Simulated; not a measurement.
# N_i (4-fold void) (−3) in a 54-atom cell of AlN (F-43m)

One charge state (−3) of a self-interstitial in AlN (F-43m), run in a cell of 54 host atoms with 1 N put in.

Main program and level: unnamed code; plane-wave PAW DFT, r2SCAN, HSE06 and PBE0; relaxation and single points of a defect supercell at fixed charge in a uniform background.

## Step 1: Set-up

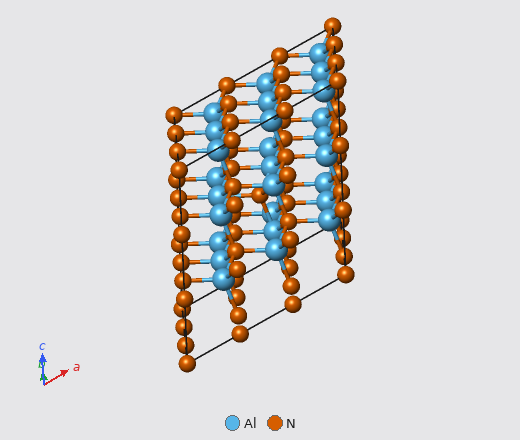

The cell as given, slightly off an axis (aluminium blue, nitrogen orange). Bonds to atoms that aren't drawn are left out. Some periodic images of atoms are drawn too.

The cell holds 55 atoms: 27 Al and 28 N. Its edges and angles: a = 9.269 Å, b = 9.269 Å, c = 9.269 Å, α = 60.0°, β = 60.0°, γ = 60.0°. It derives from AlN (space group F-43m). Nearest the centre at fractional (0.250, 0.917, 0.250): N55 at 0.00 Å, Al21 at 1.89 Å, Al19 at 1.89 Å, Al3 at 1.89 Å, Al33 at 1.89 Å, N20 at 2.18 Å, N4 at 2.18 Å, N2 at 2.18 Å. The cell carries charge −3.

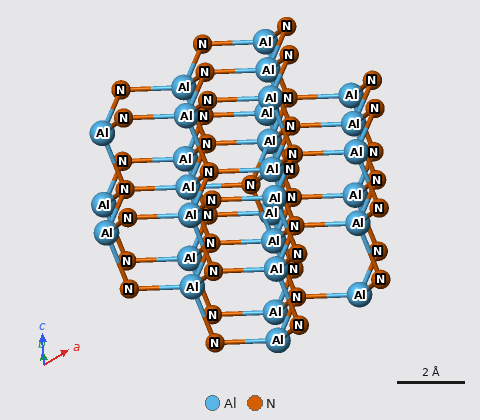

The atoms within 5 Å of the centre.

Coordinates:

```xyz
55
Lattice="0.0000 6.5542 6.5542 6.5542 0.0000 6.5542 6.5542 6.5542 0.0000" Properties=species:S:1:pos:R:3 pbc="T T T"
Al    0.0000    0.0000    0.0000
N     1.0924    1.0924    1.0924
Al    2.1847    2.1847    0.0000
N     3.2771    3.2771    1.0924
Al    4.3695    4.3695    0.0000
N     5.4618    5.4618    1.0924
Al    2.1847    0.0000    2.1847
N     3.2771    1.0924    3.2771
Al    4.3695    2.1847    2.1847
N     5.4618    3.2771    3.2771
Al    6.5542    4.3695    2.1847
N     7.6466    5.4618    3.2771
Al    4.3695    0.0000    4.3695
N     5.4618    1.0924    5.4618
Al    6.5542    2.1847    4.3695
N     7.6466    3.2771    5.4618
Al    8.7389    4.3695    4.3695
N     9.8313    5.4618    5.4618
Al    0.0000    2.1847    2.1847
N     1.0924    3.2771    3.2771
Al    2.1847    4.3695    2.1847
N     3.2771    5.4618    3.2771
Al    4.3695    6.5542    2.1847
N     5.4618    7.6466    3.2771
Al    2.1847    2.1847    4.3695
N     3.2771    3.2771    5.4618
Al    4.3695    4.3695    4.3695
N     5.4618    5.4618    5.4618
Al    6.5542    6.5542    4.3695
N     7.6466    7.6466    5.4618
Al    4.3695    2.1847    6.5542
N     5.4618    3.2771    7.6466
Al    6.5542    4.3695    6.5542
N     7.6466    5.4618    7.6466
Al    8.7389    6.5542    6.5542
N     9.8313    7.6466    7.6466
Al    0.0000    4.3695    4.3695
N     1.0924    5.4618    5.4618
Al    2.1847    6.5542    4.3695
N     3.2771    7.6466    5.4618
Al    4.3695    8.7389    4.3695
N     5.4618    9.8313    5.4618
Al    2.1847    4.3695    6.5542
N     3.2771    5.4618    7.6466
Al    4.3695    6.5542    6.5542
N     5.4618    7.6466    7.6466
Al    6.5542    8.7389    6.5542
N     7.6466    9.8313    7.6466
Al    4.3695    4.3695    8.7389
N     5.4618    5.4618    9.8313
Al    6.5542    6.5542    8.7389
N     7.6466    7.6466    9.8313
Al    8.7389    8.7389    8.7389
N     9.8313    9.8313    9.8313
N     7.6466    3.2771    7.6466
```

The host's dielectric constants go in as inputs: 4.64 for the electrons alone, 8.51 with the ions, computed on the host (DFPT, PBEsol, on the r2SCAN cell), and a cell off the functional's own equilibrium shifts the ionic part.

The cell's shortest repeat is 9.3 Å.

Spin is on, and the cell's moment is fixed at 2 μB.

## Step 2: Geometry, r2SCAN

Random displacements of about 0.05 Å break the site symmetry at the start, so that the relaxation can reach a distorted minimum if there is one. Forces are taken at one point at (¼, ¼, ¼). The cell holds 3 electrons more than the neutral one, with a uniform background that keeps it neutral on the whole. The moment is locked at 2 μB to get this spin state; other moments, where tried, are runs of their own.

qm3_M2.relax/input.yaml

```yaml
crystal:
  lattice:
    - [0.0, 2.18472995, 2.18472995]
    - [2.18472995, 0.0, 2.18472995]
    - [2.18472995, 2.18472995, 0.0]
  atoms:
    - { symbol: Al, position: [0.0, 0.0, 0.0] }
    - { symbol: "N", position: [0.25, 0.25, 0.25] }
  supercell: [3, 3, 3]
  defects: [{ interstitial: { symbol: "N", position: [0.25, 0.916667, 0.25] } }]
total_charge: -3
basis:
  ecutwfc: 500
  xc_grid: 2
hamiltonian:
  xc: r2scan
  pseudopotentials: { kind: paw, paw: { folder: soft_1 } }
kpoints:
  mp_grid: { grid: [1, 1, 1], shift: [0.25, 0.25, 0.25] }
magnetization:
  spin_polarized: true
  initial_magnetization: 2
  spin_locking: { lock_magnetization: hard }
scf:
  occupations: { method: fixed }
  max_iter: 60
output:
  forces: true
  charged_corrections:
    epsilon: 4.64
    static_epsilon: 8.51
    defect_position: [0.25, 0.916667, 0.25]
relax:
  f_tol: 0.02
  max_steps: 60
  random_displacement: { amplitude: 0.05, seed: 5402 }
checkpoint:
  write: "../qm3_M2.relax.run"
  compress: false
  write_wavefunctions: true
  write_every: 100000
```

The run is started by

```sh
dft run input.yaml --threads 8 --pin off --max-ram 18841MiB --backend cpu --events-out ev --progress --plain --runs-dir out
```

Numbers of over 12 decimals in the logs are rounded to 6 here.

Log:

```text
[... repeated set-up lines and file paths are left out, and long positions are rounded to six places ...]
Warning: This run holds its total moment fixed (magnetization.spin_locking.lock_magnetization: hard) and mixes its density by anderson or broyden (scf.mixing.algorithm, typed or taken by auto). [...]
Engine: dft, aarch64-unknown-linux-gnu
Pseudopotentials: kind: paw
Pseudopotential: Al, paw, valence charge 3, recommended cutoff 500 eV (meta_gga), soft_1/Al.paw
Pseudopotential: N, paw, valence charge 5, recommended cutoff 500 eV (meta_gga), soft_1/N.paw
Functional definition: r2SCAN
  parameter k0 = 0.174
  parameter k1 = 0.065
  parameter a1 = 4.9479
  exchange = r2scan_x(k0 = k0, k1 = k1, a1 = a1)
  correlation = r2scan_c
Crystal: 55 atoms, lattice volume = 563.102 Å³
Basis set: ecut = 500 eV, 14331 PW (Γ), exchange–correlation on 144×144×144 points (8 copies of the dense FFT grid, shifted against one another)
Bands: 168, of which v1, the nominal top of the filled ones, is band 112 counted from 1 (111 counted from 0)
Symmetry: 1 space group operations
k-points: 1
Non-local potential: Al, projectors of the file, l = 0: 2, l = 1: 2, l = 2: 1
Non-local potential: N, projectors of the file, l = 0: 2, l = 1: 2, l = 2: 1
PAW form: soft (Blöchl's): semilocal exchange-correlation on the pseudo side does not see the compensation charge
PAW frozen core: Al, regenerated for the run's functional (the file was generated under x = pbe(κ = 0.804, μ = 0.219515), c = pbe(β = 0.066725))
PAW frozen core: N, regenerated for the run's functional (the file was generated under x = pbe(κ = 0.804, μ = 0.219515), c = pbe(β = 0.066725))
PAW one-centre angular grid: Al, 302 points (default); XC on 160 Gauss nodes
PAW one-centre angular grid: N, 302 points (default); XC on 160 Gauss nodes
Initial density: superposition of atomic densities (chi_scale 0.1, normalization cell, long waves kept (reshape's long-wave potential 0.15 eV rms))
Starting moments: Σ|m| = 2 μB on 55 of 55 sites
Initial wavefunctions: pseudopotential atomic-orbital guess
Functional: x = r2scan, c = r2scan; τ floored in thin density (d = 2e-4 eV/Å³)
SCF iter   1: F=—  HF=-25430.477525 eV  |F-HF|=—  |Δ(HF+E_count)|=         —  Δρ=6.34e-2 (↑6.34e-2 ↓6.27e-2)  dr2=1.10e2  dr2_τ=3.59e0  dr2_m=3.87e-1  M=2.000 μB ∫|m|=2.003 μB  β_m=1.20  ethr=3.10e-3  ⟨swp⟩=5.0  Hψ=1090  notcnv=0  defer=104
preconditioner: auto → Resta (q_TF=auto, 2.340 Å⁻¹)  ε∞=3.4  [insulator: Δε(μ)=0.128 eV  Ē_g=15.201 eV  n_scr=112 (ndim 8)  ℏωp=23.4 eV  f_vac=0.000  ε∞_Penn≈3.4]
spin=Collinear: Resta preconditioning applied to the charge; magnetization (m = ρ↑ − ρ↓) channel mixes plain (no charge-response kernel on spin).
SCF iter   2: F=—  HF=-25411.370912 eV  |F-HF|=—  |Δ(HF+E_count)|=    1.91e1  Δρ=3.35e-2 (↑3.34e-2 ↓3.35e-2)  dr2=3.04e1  dr2_τ=2.45e-1  dr2_m=1.12e-2  M=2.000 μB ∫|m|=2.115 μB  β_m=1.20  ethr=3.10e-3  ⟨swp⟩=3.0  Hψ=593  notcnv=0  defer=108  κ⁻¹=1.0e0(r=1)
SCF iter   3: F=—  HF=-25408.719318 eV  |F-HF|=—  |Δ(HF+E_count)|=    2.65e0  Δρ=1.78e-2 (↑1.78e-2 ↓1.72e-2)  dr2=4.28e0  dr2_τ=4.65e-2  dr2_m=9.54e-3  M=2.000 μB ∫|m|=2.191 μB  β_m=1.20  ethr=3.10e-3  ⟨swp⟩=3.0  Hψ=538  notcnv=0  defer=105  κ⁻¹=6.5e-2(r=2)
SCF iter   4: F=—  HF=-25409.169338 eV  |F-HF|=—  |Δ(HF+E_count)|=   4.50e-1  Δρ=1.16e-2 (↑1.16e-2 ↓1.16e-2)  dr2=1.65e0  dr2_τ=2.33e-2  dr2_m=6.22e-4  M=2.000 μB ∫|m|=2.237 μB  β_m=1.20  ethr=1.91e-3  ⟨swp⟩=2.0  Hψ=299  notcnv=0  defer=106  κ⁻¹=1.2e-2(r=3)
SCF iter   5: F=—  HF=-25409.301262 eV  |F-HF|=—  |Δ(HF+E_count)|=   1.32e-1  Δρ=4.13e-3 (↑3.83e-3 ↓4.13e-3)  dr2=1.93e-1  dr2_τ=3.95e-3  dr2_m=1.14e-3  M=2.000 μB ∫|m|=2.252 μB  β_m=1.20  ethr=7.36e-4  ⟨swp⟩=2.0  Hψ=303  notcnv=0  defer=107  κ⁻¹=2.5e-3(r=4)
SCF iter   6: F=—  HF=-25409.340025 eV  |F-HF|=—  |Δ(HF+E_count)|=   3.88e-2  Δρ=9.35e-4 (↑9.05e-4 ↓9.35e-4)  dr2=1.52e-2  dr2_τ=1.76e-4  dr2_m=1.48e-4  M=2.000 μB ∫|m|=2.221 μB  β_m=1.20  ethr=8.62e-5  ⟨swp⟩=2.0  Hψ=409  notcnv=0  defer=108  κ⁻¹=1.9e-4(r=5)
SCF iter   7: F=—  HF=-25409.342013 eV  |F-HF|=—  |Δ(HF+E_count)|=   1.99e-3  Δρ=6.61e-4 (↑6.24e-4 ↓6.61e-4)  dr2=6.41e-3  dr2_τ=7.97e-5  dr2_m=2.39e-5  M=2.000 μB ∫|m|=2.223 μB  β_m=1.20  ethr=6.80e-6  ⟨swp⟩=2.5  Hψ=380  notcnv=0  defer=108  κ⁻¹=4.0e-5(r=6)
SCF iter   8: F=—  HF=-25409.343697 eV  |F-HF|=—  |Δ(HF+E_count)|=   1.68e-3  Δρ=2.93e-4 (↑2.55e-4 ↓2.93e-4)  dr2=9.90e-4  dr2_τ=9.70e-6  dr2_m=3.55e-5  M=2.000 μB ∫|m|=2.222 μB  β_m=1.20  ethr=2.86e-6  ⟨swp⟩=2.0  Hψ=490  notcnv=0  defer=108  κ⁻¹=4.9e-6(r=7)
SCF iter   9: F=—  HF=-25409.344089 eV  |F-HF|=—  |Δ(HF+E_count)|=   3.92e-4  Δρ=2.39e-4 (↑1.88e-4 ↓2.39e-4)  dr2=7.08e-4  dr2_τ=3.95e-6  dr2_m=1.31e-5  M=2.000 μB ∫|m|=2.221 μB  β_m=1.20  ethr=4.42e-7  ⟨swp⟩=2.0  Hψ=438  notcnv=0  defer=108  κ⁻¹=1.5e-6(r=8)
SCF iter  10: F=—  HF=-25409.344255 eV  |F-HF|=—  |Δ(HF+E_count)|=   1.66e-4  Δρ=1.94e-4 (↑1.31e-4 ↓1.94e-4)  dr2=3.42e-4  dr2_τ=1.70e-6  dr2_m=8.31e-6  M=2.000 μB ∫|m|=2.221 μB  β_m=1.20  ethr=3.16e-7  ⟨swp⟩=2.0  Hψ=436  notcnv=0  defer=108  κ⁻¹=2.1e-6(r=8)
SCF iter  11: F=—  HF=-25409.344399 eV  |F-HF|=—  |Δ(HF+E_count)|=   1.45e-4  Δρ=1.43e-4 (↑8.56e-5 ↓1.43e-4)  dr2=1.32e-4  dr2_τ=4.90e-7  dr2_m=5.12e-6  M=2.000 μB ∫|m|=2.220 μB  β_m=1.20  ethr=1.53e-7  ⟨swp⟩=2.5  Hψ=467  notcnv=0  defer=108  κ⁻¹=5.9e-6(r=8)
SCF iter  12: F=—  HF=-25409.344430 eV  |F-HF|=—  |Δ(HF+E_count)|=   3.00e-5  Δρ=1.28e-4 (↑7.65e-5 ↓1.28e-4)  dr2=1.03e-4  dr2_τ=3.69e-7  dr2_m=3.82e-6  M=2.000 μB ∫|m|=2.220 μB  β_m=1.20  ethr=5.90e-8  ⟨swp⟩=2.0  Hψ=435  notcnv=0  defer=108  κ⁻¹=5.5e-6(r=8)
SCF iter  13: F=—  HF=-25409.344469 eV  |F-HF|=—  |Δ(HF+E_count)|=   3.95e-5  Δρ=1.01e-4 (↑5.95e-5 ↓1.01e-4)  dr2=6.65e-5  dr2_τ=1.97e-7  dr2_m=2.47e-6  M=2.000 μB ∫|m|=2.220 μB  β_m=1.20  ethr=4.62e-8  ⟨swp⟩=2.5  Hψ=464  notcnv=0  defer=108  κ⁻¹=1.1e-5(r=8)
SCF iter  14: F=—  HF=-25409.344521 eV  |F-HF|=—  |Δ(HF+E_count)|=   5.15e-5  Δρ=5.93e-5 (↑3.64e-5 ↓5.93e-5)  dr2=2.54e-5  dr2_τ=9.46e-8  dr2_m=1.11e-6  M=2.000 μB ∫|m|=2.220 μB  β_m=1.20  ethr=2.97e-8  ⟨swp⟩=3.0  Hψ=549  notcnv=0  defer=108  κ⁻¹=1.0e-4(r=8)
SCF iter  15: F=—  HF=-25409.344535 eV  |F-HF|=—  |Δ(HF+E_count)|=   1.41e-5  Δρ=4.22e-5 (↑2.91e-5 ↓4.22e-5)  dr2=1.84e-5  dr2_τ=6.46e-8  dr2_m=5.37e-7  M=2.000 μB ∫|m|=2.219 μB  β_m=1.20  ethr=4.46e-9  ⟨swp⟩=4.0  Hψ=963  notcnv=0  κ⁻¹=1.3e-4(r=8)
SCF iter  16: F=—  HF=-25409.344539 eV  |F-HF|=—  |Δ(HF+E_count)|=   4.75e-6  Δρ=3.23e-5 (↑2.23e-5 ↓3.23e-5)  dr2=1.06e-5  dr2_τ=4.72e-8  dr2_m=2.84e-7  M=2.000 μB ∫|m|=2.219 μB  β_m=1.20  ethr=8.20e-9  ⟨swp⟩=2.5  Hψ=463  notcnv=0  defer=108  κ⁻¹=2.3e-3(r=8)
[...]
relax step   8: F+E_penalty+E_count = -25413.83848271 eV  Δ(F+E_penalty+E_count) = -5.079e-4 eV  max|allowed force component| = 3.663e-2 eV/Å  Δτ_max = 0.0079 Å  (6 SCF iters, dr2 threshold 1.92e-6 eV, accepted)
relax step   9: F+E_penalty+E_count = -25413.83871294 eV  Δ(F+E_penalty+E_count) = -2.302e-4 eV  max|allowed force component| = 2.258e-2 eV/Å  Δτ_max = 0.0069 Å  (7 SCF iters, dr2 threshold 4.94e-7 eV, accepted)
SCF iter   1: F=—  HF=-25413.838782 eV  |F-HF|=—  |Δ(HF+E_count)|=         —  Δρ=2.21e-4 (↑1.20e-4 ↓2.21e-4)  dr2=2.75e-4  dr2_τ=1.57e-4  dr2_m=6.94e-5  M=2.000 μB ∫|m|=2.204 μB  β_m=1.20  ethr=1.23e-6  ⟨swp⟩=4.5  Hψ=666  notcnv=0  defer=108
SCF iter   2: F=—  HF=-25413.839030 eV  |F-HF|=—  |Δ(HF+E_count)|=   2.47e-4  Δρ=9.31e-5 (↑9.31e-5 ↓8.04e-5)  dr2=1.05e-4  dr2_τ=7.29e-7  dr2_m=2.03e-6  M=2.000 μB ∫|m|=2.204 μB  β_m=1.20  ethr=1.23e-7  ⟨swp⟩=2.0  Hψ=576  notcnv=0  defer=103  κ⁻¹=1.0e0(r=1)
SCF iter   3: F=—  HF=-25413.839020 eV  |F-HF|=—  |Δ(HF+E_count)|=   9.82e-6  Δρ=5.43e-5 (↑5.25e-5 ↓5.43e-5)  dr2=3.95e-5  dr2_τ=2.32e-7  dr2_m=1.12e-7  M=2.000 μB ∫|m|=2.204 μB  β_m=1.20  ethr=4.67e-8  ⟨swp⟩=2.0  Hψ=345  notcnv=0  defer=103  κ⁻¹=6.6e-2(r=2)
SCF iter   4: F=—  HF=-25413.838778 eV  |F-HF|=—  |Δ(HF+E_count)|=   2.42e-4  Δρ=2.00e-5 (↑2.00e-5 ↓1.86e-5)  dr2=4.30e-6  dr2_τ=5.48e-8  dr2_m=7.06e-8  M=2.000 μB ∫|m|=2.204 μB  β_m=1.20  ethr=1.76e-8  ⟨swp⟩=2.0  Hψ=427  notcnv=0  defer=103  κ⁻¹=8.9e-3(r=3)
SCF iter   5: F=—  HF=-25413.838779 eV  |F-HF|=—  |Δ(HF+E_count)|=   9.18e-7  Δρ=9.73e-6 (↑9.59e-6 ↓9.73e-6)  dr2=9.99e-7  dr2_τ=1.15e-8  dr2_m=1.08e-8  M=2.000 μB ∫|m|=2.204 μB  β_m=1.20  ethr=1.92e-9  ⟨swp⟩=2.0  Hψ=402  notcnv=0  defer=103  κ⁻¹=2.2e-3(r=4)
SCF iter   6: F=—  HF=-25413.838779 eV  |F-HF|=—  |Δ(HF+E_count)|=   3.51e-7  Δρ=5.06e-6 (↑4.27e-6 ↓5.06e-6)  dr2=2.38e-7  dr2_τ=2.53e-9  dr2_m=3.42e-9  M=2.000 μB ∫|m|=2.204 μB  β_m=1.20  ethr=4.46e-10  ⟨swp⟩=2.0  Hψ=427  notcnv=0  defer=103  κ⁻¹=2.9e-4(r=5)
SCF iter   7: F=-25413.838779 eV  HF=-25413.838779 eV  |F-HF|=6.61e-9  |Δ(HF+E_count)|=   5.22e-8  Δρ=1.12e-6 (↑1.12e-6 ↓9.44e-7)  dr2=1.34e-8  dr2_τ=2.32e-10  dr2_m=7.75e-10  M=2.000 μB ∫|m|=2.204 μB  ethr=4.46e-11  ⟨swp⟩=4.0  Hψ=795  notcnv=0
SCF 10 converged in 7 iterations: F = -25413.838779 eV  dr2 = 1.34e-8
relax step  10: F+E_penalty+E_count = -25413.83877907 eV  Δ(F+E_penalty+E_count) = -6.613e-5 eV  max|allowed force component| = 1.033e-2 eV/Å  Δτ_max = 0.0042 Å  (7 SCF iters, accepted)
NSCF: frozen V_eff on 1 k-points
the band table was solved once a step of the walk had ended and its energy, with any forces and stress, was formed, with the checks that follow a solve (1922 applications of the Hamiltonian). They found nothing against the state; [...]
iter 1 solved again at ethr=5.99e-12 eV; its pass at ethr=3.10e-3 eV (dr2=1.34e-8 eV) is discarded
SCF iter   1: F=—  HF=-25413.838779 eV  |F-HF|=—  |Δ(HF+E_count)|=         —  Δρ=1.12e-6 (↑1.12e-6 ↓9.44e-7)  dr2=1.34e-8  dr2_τ=2.32e-10  dr2_m=7.75e-10  M=2.000 μB ∫|m|=2.204 μB  β_m=1.20  ethr=5.99e-12  ⟨swp⟩=1.0  Hψ=940  notcnv=0
SCF iter   2: F=-25413.838779 eV  HF=-25413.838779 eV  |F-HF|=3.94e-9  |Δ(HF+E_count)|=   4.93e-9  Δρ=6.89e-7 (↑6.89e-7 ↓6.81e-7)  dr2=6.89e-9  dr2_τ=7.77e-11  dr2_m=3.80e-11  M=2.000 μB ∫|m|=2.204 μB  ethr=5.98e-12  ⟨swp⟩=3.0  Hψ=570  notcnv=0
SCF 11 converged in 2 iterations: F = -25413.838779 eV  dr2 = 6.89e-9
NSCF: frozen V_eff on 1 k-points
the band table was solved once a step of the walk had ended and its energy, with any forces and stress, was formed, with the checks that follow a solve (1295 applications of the Hamiltonian). They found nothing against the state; [...]
SCF converged after 2 iterations
Stability not checked: this state was not tested for a lower state beside it, because the mixer in use, unlike msr1, does not test its closes by its own steps (another_mixer; see scf.mixing.algorithm and scf.lower_state_search)
Magnetization: 2.0000 μB (113.0000 up, 111.0000 down)
Absolute magnetization: 2.2084 μB (∫|ρ↑−ρ↓|, with the PAW one-centre terms)
Spin contamination: 0.0097 ħ² per cell (⟨S²⟩ above its minimum at these occupations)
Per-site moments (μB) at R_I (Å): [(0.00159477, 0.741411), (0.00117535, 0.740136), (0.00260107, 0.742281), [... 52 left out ...]
Free energy (F): -25413.838779 eV
Harris-Foulkes:  -25413.838779 eV  (|F-HF|=3.94e-9)
Internal energy: -25413.838779 eV  (E = F + TS)
E sigma→0 (E₀):  -25413.838779 eV
Fermi energy:    10.487761 (↑ 10.729954, ↓ 8.640863) eV
--- Per-component energies (eV) ---
  E_band       = 374.249735
  E_kinetic    = 4466.867449
  E_local      = -5904.031748  (includes V_loc(G=0)·N_el)
  E_nonlocal   = 1222.258621
  E_hartree    = 2210.553580
  E_xc         = -2694.365446
  E_vxc        = -3315.851328  (∫ρ·V_xc dr)
  E_paw        = -16471.341818  (= ΣΔE_a)
  E_vpaw       = -693.145957  (= ΣTr[D̂ρ^β])
  E_aug_tail   = -0.000043  (compensation charges beyond the density's cutoff)
  E_vtau       = 177.045531  (kinetic-family band-sum trace: ∫τ·v_τ [+ j·A + Jᵃ·Aᵃ] dr)
  E_ewald      = -8241.328641
  E_core_change = -2.450733  (= ΣΔE_core)
  E_smearing   = -0.000000  (= −TS)
  E_closure    = -0.000000  (closes the sum)
  E_deformation_potential = -52.177704  (in the stress; not in F)
  Σ components = -25413.838779   (vs F -25413.838779, Δ=0.00e0)
--- Forces (eV/Å), atoms counted from 1 ---
  atom   1  Al    -0.00222512    -0.00077403    -0.00359694
  atom   2  N      0.00410029    -0.00164032     0.00413346
  atom   3  Al     0.00438684    -0.00229253     0.00119390
  atom   4  N     -0.00510138     0.00192659     0.00203184
  [... 14 atoms left out ...]
  atom  19  Al     0.00280548     0.00473138     0.00374516
  atom  20  N      0.00196692    -0.00073421    -0.00948863
  atom  21  Al    -0.00294922    -0.00225554    -0.00045476
  [... 10 atoms left out ...]
  atom  32  N      0.00468519     0.00211422     0.00179101
  atom  33  Al    -0.00044326     0.00722045     0.00500263
  atom  34  N      0.00205833    -0.01033749    -0.00032182
  [... 20 atoms left out ...]
  atom  55  N     -0.00261275    -0.00023113     0.00759760
  max |Σ_I F_I| component: 7.68e-3 eV/Å
--- Charged-cell corrections in eV (Makov–Payne, q = -3.000 e, ε = 8.510) ---
  F (periodic)     = -25413.838779  (uncorrected; the corrections below are reported, never added to it)
  E_corr1          = +2.663250  (monopole, q²α_M/2εL)
  F Makov-Payne    = -25411.175529  (F + E_corr1; no measured alignment; for a localised charge, not one spread in a band: unchecked)
  no potential alignment in this run, which stands beside a crystal: run the host's input off dft write-host-input, and read the two finished runs by dft place-levels (neither reads a slab, a wire or a sheet, whose cell leaves a vacuum)
--- Band table (eV) ---
  k-point 0 ↑: bands = ["-9.0383", "-8.3415", "-8.0240", "-7.8168", [... 160 left out ...] "18.7239", "18.8271", "19.0840", "19.1020"]
  k-point 0 ↓: bands = ["-8.9456", "-8.1946", "-7.8228", "-7.7878", [... 160 left out ...] "18.8487", "18.9138", "19.1345", "19.1923"]
--- Relaxed structure (10 steps of the walk, 10 accepted, 0 SCFs on fresh bases) ---
  F+E_penalty+E_count = -25413.83877907 eV   max|allowed force component| = 1.033e-2 eV/Å
  atoms:
    - { symbol: Al, position: [-0.000756, 0.002168, -0.005556] }
    - { symbol: N, position: [0.065138, 0.100607, 0.066659] }
    - { symbol: Al, position: [0.009835, -0.010508, 0.325072] }
    - { symbol: N, position: [0.075256, 0.094746, 0.421872] }
    [... 14 atoms left out ...]
    - { symbol: Al, position: [0.322885, 0.005081, 0.016530] }
    - { symbol: N, position: [0.436145, 0.100307, 0.065908] }
    - { symbol: Al, position: [0.342894, -0.010534, 0.325271] }
    [... 10 atoms left out ...]
    - { symbol: N, position: [0.423364, 0.743514, 0.078815] }
    - { symbol: Al, position: [0.324080, 0.678739, 0.340438] }
    - { symbol: N, position: [0.442760, 0.728771, 0.432663] }
    [... 20 atoms left out ...]
    - { symbol: N, position: [0.246801, 0.918375, 0.256565] }
```

Wall time 95 s (8 threads of Arm Neoverse V1, shared host); peak memory 1.9 GiB.

(Continued in part 2 of 3.)

[Logs are printed without paths, hosts, clocks, repeated set-up lines and the standing remarks that a program may print on its own settings, such as how far it seeks lower states.]

[Hosts, paths, dates, database ids (printed as entryN), source tags and the programs' standing remarks are cut or masked in the printed files.]

[A defect's name tells the site on which it was built; relaxed atoms can leave that site.]

[For some hosts the program warned that the k-mesh of the response run may be too coarse for force constants and the static dielectric constant; such warnings are not shown here.]
